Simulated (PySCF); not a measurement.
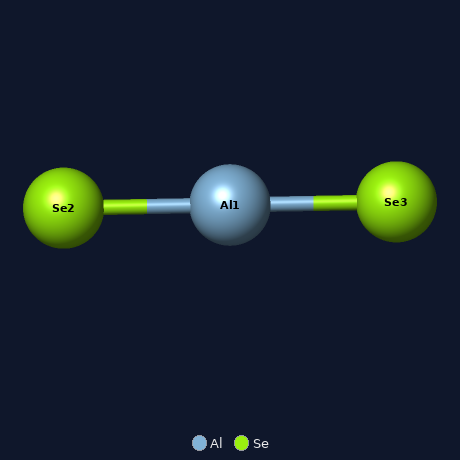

Rigid scan of AlSe₂⁻, singlet, from a minimum of the shape that electron-pair counting expects: all bonds to atom 1 scaled (atom 1 is the central atom). PBE0/def2-TZVPD in PySCF, restricted determinant, no spin-orbit coupling; energies counted from the minimum. Splines pass through the computed points, which are marked.

What does it cost to go to either end of the scan?

Answer. 174.2 kJ/mol at 0.88 and 390.5 kJ/mol at 1.35.

What values does the calculation give?

Answer. In kJ/mol:
```tsv
scale of the bond length	PBE0
0.88	174.2
0.92	68.2
0.96	15.0
1.00	0.0
1.04	11.9
1.08	42.3
1.14	109.3
1.22	216.8
1.35	390.5
```

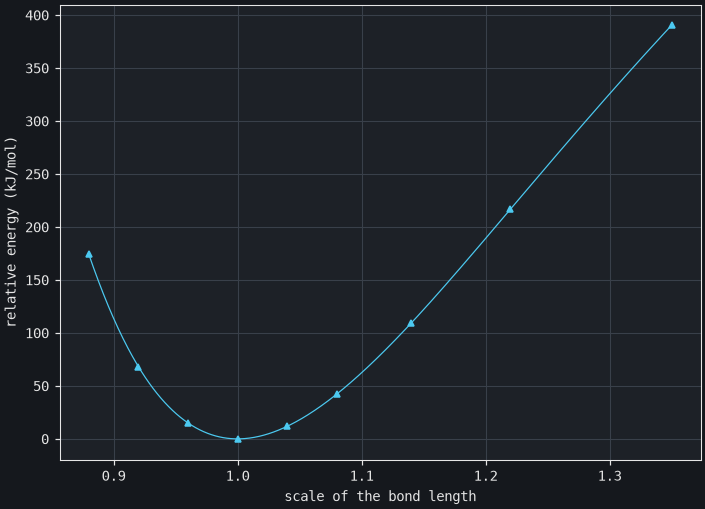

Caveats: no scalar relativity.

Cost: one of the runs behind this, made with PySCF (3 atoms in its input), took 24 s on 4 threads (processor not recorded).
